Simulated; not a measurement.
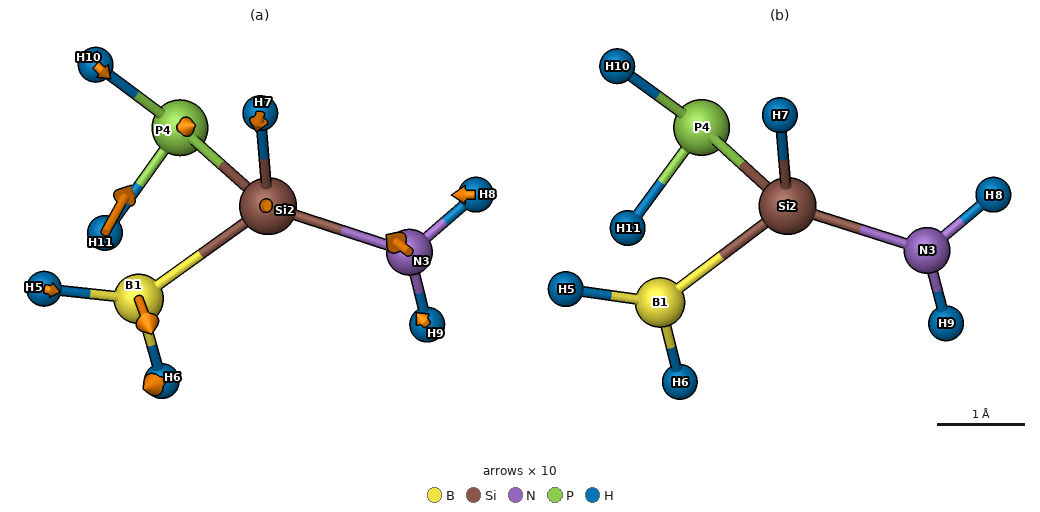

The structure of BSiPNH7 before (left) and after (right) a relaxation, at one scale. The orange arrows give the displacements, magnified 10 times.

A ball-and-stick model, seen at a tilt.

The start comes from PBE-D4/def2-SVP.

The calculation used RKS PBE0-D4/def2-TZVP. Settings: force threshold 0.005 eV/Å; at most 150 steps.

> Summarise the run.

The atom that moves furthest after the best rigid fit is H11 (0.087 Å). By element the largest moves are H 0.087 Å, B 0.071 Å, N 0.052 Å, P 0.030 Å, Si 0.015 Å. Some distances before and after: B1–H11 1.638 → 1.778 Å, P4–H11 1.503 → 1.459 Å, Si2–P4 2.358 → 2.318 Å, Si2–N3 1.731 → 1.706 Å. Among the angles between lasting bonds that change: B1–Si2–P4 67.7° → 70.6°, Si2–P4–H11 89.3° → 92.0°. The energy falls by 5.40 kJ/mol in 10 accepted moves (11 points after the start). Largest force component: 0.62 eV/Å at the start, 0.0046 eV/Å at the end. The line search rejected the trial step at point 7 of the run, counted from 0.

Run time: a run of the PBE0-D4/def2-TZVP relaxation behind this (11 atoms in its input) needed 61 s of wall time on 2 threads of Arm Neoverse V1. Launch command: `dft run in.yaml --threads 2 --pin off --events-out ev --progress --plain --max-ram 4352MiB`. The host was shared, so the time is rough. The program was a development build.
